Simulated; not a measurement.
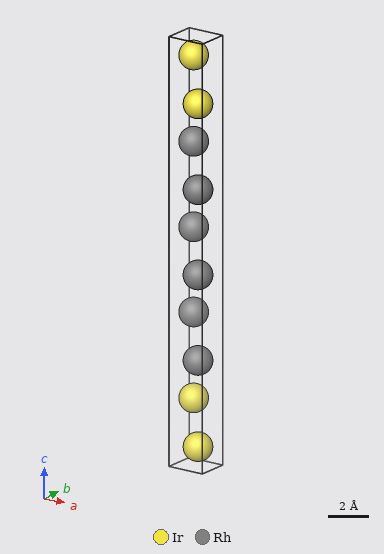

We look at a spheres-only model of the crystal slightly off an axis. The parallelepiped is the conventional unit cell.

Ir2Rh3, space group P-3m1 (No. 164), a = 2.736 Å, b = 2.736 Å, c = 22.046 Å, α = 90.00°, β = 90.00°, γ = 120.00°. Origin of the cell: a structure type filled with these elements by a generator (whether the compound takes this form wasn't checked). Earlier steps of the study may have refined or changed the cell and positions. It was the input of a calculation with the program.

This one geometry was computed with an electronic-structure code (DFT, plane waves, PAW) at three levels of theory: LDA, PBE and r2SCAN.

**Which level gives the highest pressure at this volume, and what does that say about its equilibrium volume?**

Highest: PBE (0.0 GPa), which points to the largest equilibrium volume. Lowest, with the smallest volume: LDA (-16.4 GPa). Levels within 0.5 GPa of each other can't be told apart.

**How does the band gap change with the level of theory?**

All levels give a metal.

**Collect the results in a table.**

| level | cutoff (eV) | k-mesh of the run's cell | gap (eV) | pressure (GPa) |
| --- | --- | --- | --- | --- |
| LDA | 420 | 18×18×2 | metal | -16.4 |
| PBE | 420 | 18×18×2 | metal | 0.0 |
| r2SCAN | 500 | 18×18×2 | metal | -6.7 |

Gaps are taken on the k-mesh, the band path or extra points of each run.

Wall-clock times with 10 atoms in the input: PBE single point, 90 s; LDA single point, 94 s; r2SCAN single point, 2.7 min. They ran on 4 threads of Arm Neoverse V1. Launch command: `dft run input.yaml --threads 4 --pin off --max-ram 8192MiB --backend cpu --events-out ev --progress --plain --runs-dir out`. Each time covers all that its run computed. The hosts were shared, and the program was a development build.
